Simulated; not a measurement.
# States layer by layer in Ir(210)

The density of states of Ir(210), projected onto the atoms of each layer (PBE-D3(BJ), 18 × 14 k-points in the plane). Symbols along the top name the layers, the dashed line is the Fermi level. The brightest or darkest 1 % of values share one colour.

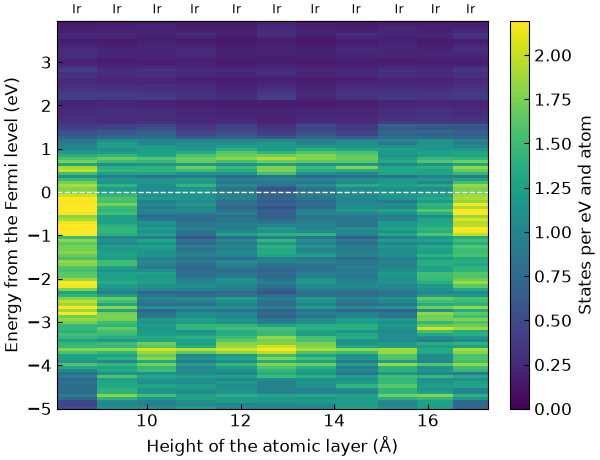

Within 1 eV of the Fermi level the lowest layer holds 1.87 states per eV and atom, the topmost 1.75 and the middle one 1.05. Near the lower face the layers keep the bulk's spacing, near the upper one they are relaxed. Spin–orbit coupling is left out.

Unless a measurement is named, the values are calculated.

Cost of the run (SCF and DOS, PBE-D3(BJ), Ir, 11 atoms, k-mesh 18×14×1, cutoff 420 eV): 6 min of wall time on 4 threads of Arm Neoverse V1, shared host.
